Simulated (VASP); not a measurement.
**Li4ZrO3: geometry relaxation (part 1 of 3)**

Li4ZrO3 (16 atoms in the cell), computed with Kohn-Sham DFT of a periodic cell, PBE, VASP PAW PBE potentials, recommended, no spin polarisation (VASP 6.6.1).

The structure was built on a prototype by a generator; it need not be a known phase.

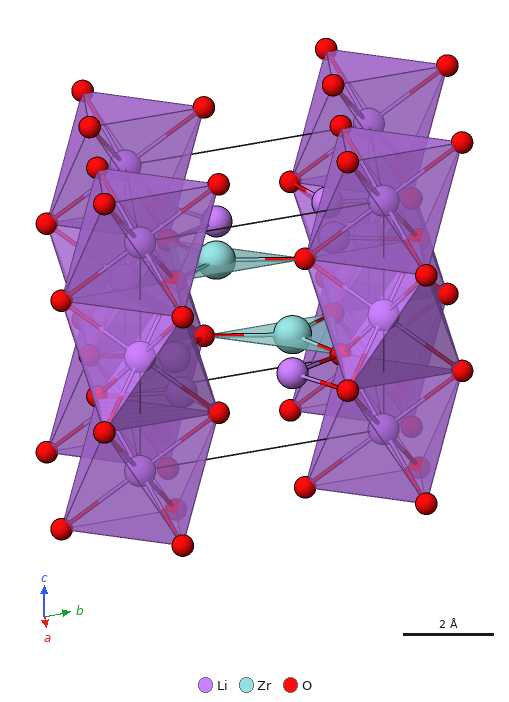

*The input geometry (polyhedral view of the cell of the calculation, seen at an oblique angle; polyhedra are completed across the faces of the cell).*

INCAR
```
PREC = Accurate
ENCUT = 520
EDIFF = 1E-7
ISMEAR = 0
SIGMA = 0.03
LREAL = F
LASPH = T
NELM = 120
ALGO = Normal
ISIF = 3
LWAVE = F
LCHARG = F
GGA = PE
IBRION = 2
NSW = 60
EDIFFG = -0.005
POTIM = 0.3
KPAR = 4
```

KPOINTS
```
Automatic mesh
0
Gamma
  4 4 6
```

POSCAR
```
Li4ZrO3                                 
1.0
    6.4809222134      0.0000000000      0.0000000000
   -3.2404611067      5.6126432837     -0.0000000000
   -0.0000000000      0.0000000000      5.2936131220
  Li              Zr              O             
     8     2     6
Direct
     0.8184644976261792    0.1815355023738192    0.2500000000000000
     0.8184644976261808    0.6369290052523623    0.2500000000000000
     0.3630709947476391    0.1815355023738192    0.2500000000000000
     0.6369290052523607    0.8184644976261808    0.7500000000000000
     0.1815355023738207    0.8184644976261808    0.7500000000000000
     0.1815355023738192    0.3630709947476377    0.7500000000000000
     0.0000000000000000    0.0000000000000000    0.5000000000000000
     0.0000000000000000    0.0000000000000000    0.0000000000000000
     0.3333333300000021    0.6666666699999979    0.2500000000000000
     0.6666666699999979    0.3333333300000021    0.7500000000000000
     0.1563559849257954    0.3127119798515917    0.2500000000000000
     0.6872880201484036    0.8436440150742047    0.2500000000000000
     0.1563559849258002    0.8436440150742047    0.2500000000000000
     0.8436440150741998    0.1563559849257954    0.7500000000000000
     0.3127119798515965    0.1563559849257954    0.7500000000000000
     0.8436440150742047    0.6872880201484084    0.7500000000000000
```

Hardware: 4 threads of Intel Xeon (Sapphire Rapids), 64 GiB of memory available, shared host.

Launched with:
```bash
cat potpaw_PBE.64/Li_sv/POTCAR potpaw_PBE.64/Zr_sv/POTCAR potpaw_PBE.64/O/POTCAR > POTCAR
mpirun -np 4 vasp_std > vasp.out
```

OSZICAR
```
N       E                     dE             d eps       ncg     rms          rms(c)
DAV:   1     0.872553301059E+03    0.87255E+03   -0.40658E+04  1632   0.175E+03
DAV:   2    -0.464507034372E+01   -0.87720E+03   -0.84753E+03  1992   0.485E+02
DAV:   3    -0.995478970482E+02   -0.94903E+02   -0.94236E+02  2439   0.142E+02
DAV:   4    -0.111039631792E+03   -0.11492E+02   -0.11451E+02  2944   0.441E+01
DAV:   5    -0.112219447389E+03   -0.11798E+01   -0.11794E+01  2792   0.101E+01    0.371E+01
DAV:   6    -0.929130260304E+02    0.19306E+02   -0.97487E+01  2244   0.450E+01    0.155E+01
DAV:   7    -0.931813176637E+02   -0.26829E+00   -0.10898E+01  2120   0.131E+01    0.100E+01
DAV:   8    -0.931430682899E+02    0.38249E-01   -0.15461E+00  1959   0.548E+00    0.135E+00
DAV:   9    -0.931226316875E+02    0.20437E-01   -0.27325E-01  2192   0.196E+00    0.833E-01
DAV:  10    -0.931282335245E+02   -0.56018E-02   -0.38436E-02  2637   0.828E-01    0.294E-01
DAV:  11    -0.931286647485E+02   -0.43122E-03   -0.10271E-02  1936   0.410E-01    0.181E-01
DAV:  12    -0.931284939877E+02    0.17076E-03   -0.51345E-03  2093   0.306E-01    0.115E-01
DAV:  13    -0.931283161427E+02    0.17784E-03   -0.60311E-04  2144   0.111E-01    0.301E-02
DAV:  14    -0.931283089922E+02    0.71505E-05   -0.15783E-04  2240   0.457E-02    0.926E-03
DAV:  15    -0.931283104634E+02   -0.14712E-05   -0.10725E-05  2352   0.131E-02    0.724E-03
DAV:  16    -0.931283098955E+02    0.56791E-06   -0.11168E-06  1952   0.471E-03    0.371E-03
DAV:  17    -0.931283098422E+02    0.53257E-07   -0.16429E-06  1728   0.508E-03    0.906E-04
DAV:  18    -0.931283097905E+02    0.51687E-07   -0.99567E-08  1000   0.146E-03
   1 F= -.93128310E+02 E0= -.93128310E+02  d E =-.931283E+02
       N       E                     dE             d eps       ncg     rms          rms(c)
DAV:   1    -0.931284301971E+02   -0.12035E-03   -0.38565E-03  1737   0.376E-01    0.103E-01
DAV:   2    -0.931283551299E+02    0.75067E-04   -0.43260E-04  1956   0.969E-02    0.400E-02
DAV:   3    -0.931283460175E+02    0.91124E-05   -0.70452E-05  2514   0.396E-02    0.136E-02
DAV:   4    -0.931283441187E+02    0.18988E-05   -0.13301E-05  2293   0.120E-02    0.765E-03
DAV:   5    -0.931283434113E+02    0.70739E-06   -0.13424E-06  2248   0.406E-03    0.468E-03
DAV:   6    -0.931283425556E+02    0.85574E-06   -0.10172E-06  2461   0.357E-03    0.822E-04
DAV:   7    -0.931283424640E+02    0.91521E-07   -0.11682E-07  1067   0.155E-03
   2 F= -.93128342E+02 E0= -.93128342E+02  d E =-.326735E-04
       N       E                     dE             d eps       ncg     rms          rms(c)
DAV:   1    -0.931283609154E+02   -0.18360E-04   -0.62030E-04  1734   0.151E-01    0.414E-02
DAV:   2    -0.931283494408E+02    0.11475E-04   -0.68872E-05  1953   0.388E-02    0.160E-02
DAV:   3    -0.931283482289E+02    0.12119E-05   -0.11248E-05  2519   0.158E-02    0.537E-03
DAV:   4    -0.931283477028E+02    0.52604E-06   -0.21200E-06  2293   0.475E-03    0.305E-03
DAV:   5    -0.931283473406E+02    0.36224E-06   -0.15492E-07  1263   0.162E-03    0.192E-03
DAV:   6    -0.931283469388E+02    0.40182E-06   -0.20947E-07  1249   0.166E-03    0.455E-04
DAV:   7    -0.931283469010E+02    0.37778E-07   -0.67082E-08   915   0.128E-03
   3 F= -.93128347E+02 E0= -.93128347E+02  d E =-.371105E-04
       N       E                     dE             d eps       ncg     rms          rms(c)
DAV:   1    -0.931283790537E+02   -0.32115E-04   -0.46531E-03  1674   0.377E-01    0.285E-02
DAV:   2    -0.931283700617E+02    0.89920E-05   -0.14103E-04  1985   0.582E-02    0.133E-02
DAV:   3    -0.931283677420E+02    0.23197E-05   -0.19100E-05  2320   0.198E-02    0.116E-02
DAV:   4    -0.931283674469E+02    0.29511E-06   -0.28992E-06  2485   0.598E-03    0.724E-03
DAV:   5    -0.931283670024E+02    0.44447E-06   -0.38146E-07  1759   0.243E-03    0.326E-03
DAV:   6    -0.931283666816E+02    0.32081E-06   -0.38714E-07  1589   0.228E-03    0.613E-04
DAV:   7    -0.931283666679E+02    0.13739E-07   -0.73415E-08   912   0.134E-03
   4 F= -.93128367E+02 E0= -.93128367E+02  d E =-.197669E-04
```

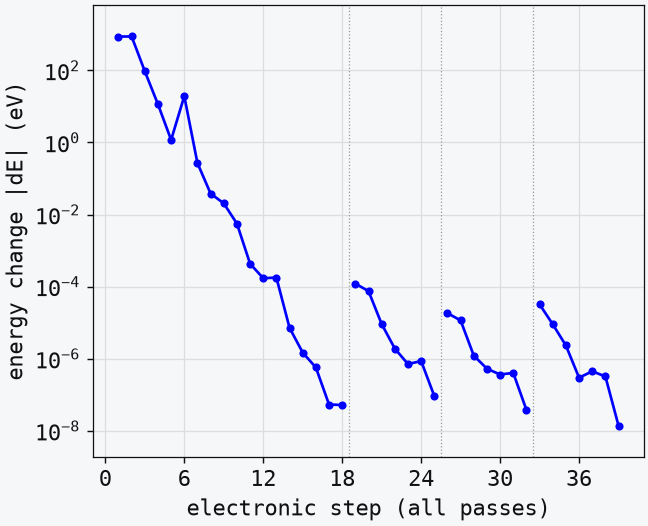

*Convergence of the self-consistent field: energy change |dE| against the electronic step. Each stretch between dotted lines is the SCF of one geometry step of a relaxation.*

The 4 ionic steps take 7 to 18 electronic steps each. The density is held fixed in the first few steps, and dE rises again when its update begins.

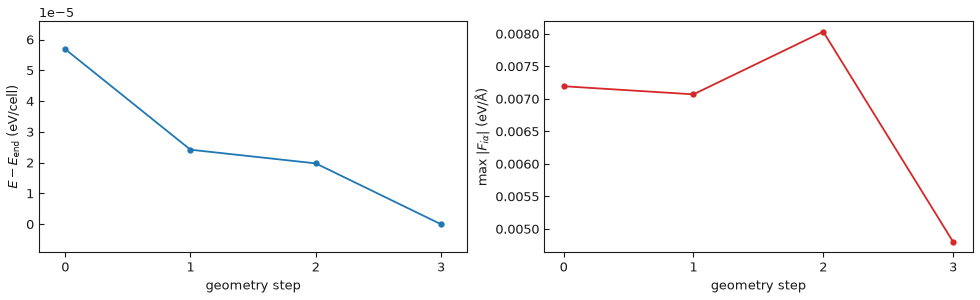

*Progress of the relaxation, step by step (steps are counted from 0).*

Over 3 geometry steps the energy falls by 0.1 meV per cell of the calculation. The largest force component goes from 0.0072 to 0.0048 eV/Å. The atoms keep their places relative to the cell (all moves are under 0.005 Å). 

Parts of OUTCAR
```
PREC = Accurate
   ENCUT = 520
   EDIFF = 1E-7
   ISMEAR = 0
   LREAL = F
   LASPH = T
   NELM = 120
   ISIF = 3
   GGA = PE
   IBRION = 2
   NSW = 60
   EDIFFG = -0.005
   POTIM = 0.3

 ion  position               nearest neighbor table
   1  0.818  0.182  0.250-  11 1.91  12 1.91   7 2.43   8 2.43  10 3.15  10 3.15   9 3.24   9 3.24

   2  0.818  0.637  0.250-  12 1.91  13 1.91   7 2.43   8 2.43  10 3.15  10 3.15   9 3.24   9 3.24

   3  0.363  0.182  0.250-  11 1.91  13 1.91   7 2.43   8 2.43  10 3.15  10 3.15   9 3.24   9 3.24

   4  0.637  0.818  0.750-  16 1.91  14 1.91   7 2.43   8 2.43   9 3.15   9 3.15  10 3.24  10 3.24

   5  0.182  0.818  0.750-  16 1.91  15 1.91   7 2.43   8 2.43   9 3.15   9 3.15  10 3.24  10 3.24

   6  0.182  0.363  0.750-  14 1.91  15 1.91   7 2.43   8 2.43   9 3.15   9 3.15  10 3.24  10 3.24

   7  0.000  0.000  0.500-  13 2.20  14 2.20  12 2.20  15 2.20  11 2.20  16 2.20   3 2.43   4 2.43
                             2 2.43   6 2.43   5 2.43   1 2.43
   8  0.000  0.000  0.000-  13 2.20  14 2.20  12 2.20  15 2.20  11 2.20  16 2.20   3 2.43   4 2.43
                             2 2.43   6 2.43   5 2.43   1 2.43
   9  0.333  0.667  0.250-  12 1.99  13 1.99  11 1.99   5 3.15   5 3.15   4 3.15   4 3.15   6 3.15
                             6 3.15   2 3.24   2 3.24   3 3.24   1 3.24   1 3.24   3 3.24
  10  0.667  0.333  0.750-  15 1.99  14 1.99  16 1.99   1 3.15   1 3.15   3 3.15   3 3.15   2 3.15
                             2 3.15   6 3.24   6 3.24   4 3.24   5 3.24   5 3.24   4 3.24
  11  0.156  0.313  0.250-   3 1.91   1 1.91   9 1.99   8 2.20   7 2.20
  12  0.687  0.844  0.250-   2 1.91   1 1.91   9 1.99   8 2.20   7 2.20
  13  0.156  0.844  0.250-   2 1.91   3 1.91   9 1.99   8 2.20   7 2.20
  14  0.844  0.156  0.750-   6 1.91   4 1.91  10 1.99   8 2.20   7 2.20
  15  0.313  0.156  0.750-   6 1.91   5 1.91  10 1.99   8 2.20   7 2.20
  16  0.844  0.687  0.750-   4 1.91   5 1.91  10 1.99   8 2.20   7 2.20

  LATTYP: Found a hexagonal cell.
 ALAT       =     6.4809222134
 C/A-ratio  =     0.8167993609

  Lattice vectors:

 A1 = (   6.4809222134,   0.0000000000,   0.0000000000)
 A2 = (  -3.2404611067,   5.6126432837,   0.0000000000)
 A3 = (   0.0000000000,   0.0000000000,   5.2936131220)

Analysis of symmetry for initial positions (statically):
=====================================================================
 Subroutine PRICEL returns:
 Original cell was already a primitive cell.

 Routine SETGRP: Setting up the symmetry group for a
 hexagonal supercell.

 Subroutine GETGRP returns: Found 24 space group operations
 (whereof 12 operations were pure point group operations)
 out of a pool of 24 trial point group operations.

The static configuration has the point symmetry D_3d.
 The point group associated with its full space group is D_6h.

Analysis of symmetry for dynamics (positions and initial velocities):
=====================================================================
 Subroutine PRICEL returns:
 Original cell was already a primitive cell.

 Routine SETGRP: Setting up the symmetry group for a
 hexagonal supercell.

 Subroutine GETGRP returns: Found 24 space group operations
 (whereof 12 operations were pure point group operations)
 out of a pool of 24 trial point group operations.

The dynamic configuration has the point symmetry D_3d.
 The point group associated with its full space group is D_6h.

 Subroutine INISYM returns: Found 24 space group operations
 (whereof 12 operations are pure point group operations),
 and found     1 'primitive' translations

----------------------------------------------------------------------------------------

                                     Primitive cell

  volume of cell :     192.5557

  direct lattice vectors                    reciprocal lattice vectors
     6.480922213  0.000000000  0.000000000     0.154299028  0.089084585  0.000000000
    -3.240461107  5.612643284  0.000000000     0.000000000  0.178169171  0.000000000
     0.000000000  0.000000000  5.293613122     0.000000000  0.000000000  0.188906892

  length of vectors
     6.480922213  6.480922219  5.293613122     0.178169171  0.178169171  0.188906892

  position of ions in fractional coordinates (direct lattice)
     0.818464498  0.181535502  0.250000000
     0.818464498  0.636929005  0.250000000
     0.363070995  0.181535502  0.250000000
     0.636929005  0.818464498  0.750000000
     0.181535502  0.818464498  0.750000000
     0.181535502  0.363070995  0.750000000
     0.000000000  0.000000000  0.500000000
     0.000000000  0.000000000  0.000000000
     0.333333330  0.666666670  0.250000000
     0.666666670  0.333333330  0.750000000
     0.156355985  0.312711980  0.250000000
     0.687288020  0.843644015  0.250000000
     0.156355985  0.843644015  0.250000000
     0.843644015  0.156355985  0.750000000
     0.312711980  0.156355985  0.750000000
     0.843644015  0.687288020  0.750000000

  ion indices of the primitive-cell ions
   primitive index   ion index
                 1           1
                 2           2
                 3           3
                 4           4
                 5           5
                 6           6
                 7           7
                 8           8
                 9           9
                10          10
                11          11
                12          12
                13          13
                14          14
                15          15
                16          16

----------------------------------------------------------------------------------------

 KPOINTS: Automatic mesh

Automatic generation of k-mesh.
 Grid dimensions read from file:
 generate k-points for:    4    4    6

 Generating k-lattice:

  Cartesian coordinates                     Fractional coordinates (reciprocal lattice)
     0.038574757  0.022271146  0.000000000     0.250000000 -0.000000000  0.000000000
     0.000000000  0.044542293  0.000000000     0.000000000  0.250000000  0.000000000
     0.000000000  0.000000000  0.031484482     0.000000000  0.000000000  0.166666667

  Length of vectors
     0.044542293  0.044542293  0.031484482

  Shift w.r.t. Gamma in fractional coordinates (k-lattice)
     0.000000000  0.000000000  0.000000000

 Subroutine IBZKPT returns following result:
 ===========================================

 Found     16 irreducible k-points:

 Following reciprocal coordinates:
            Coordinates               Weight
  0.000000  0.000000  0.000000      1.000000
  0.250000  0.000000  0.000000      6.000000
  0.500000  0.000000  0.000000      3.000000
  0.250000  0.250000  0.000000      6.000000
  0.000000  0.000000  0.166667      2.000000
  0.250000  0.000000  0.166667     12.000000
  0.500000  0.000000  0.166667      6.000000
  0.250000  0.250000  0.166667     12.000000
  0.000000  0.000000  0.333333      2.000000
  0.250000  0.000000  0.333333     12.000000
  0.500000  0.000000  0.333333      6.000000
  0.250000  0.250000  0.333333     12.000000
  0.000000  0.000000  0.500000      1.000000
  0.250000  0.000000  0.500000      6.000000
  0.500000  0.000000  0.500000      3.000000
  0.250000  0.250000  0.500000      6.000000
```

Cost: the PBE cell relaxation behind this (16 atoms in its input) took 89 s of wall time on 4 MPI ranks of Intel Xeon Platinum 8488C (Sapphire Rapids). The machine was shared with other jobs.
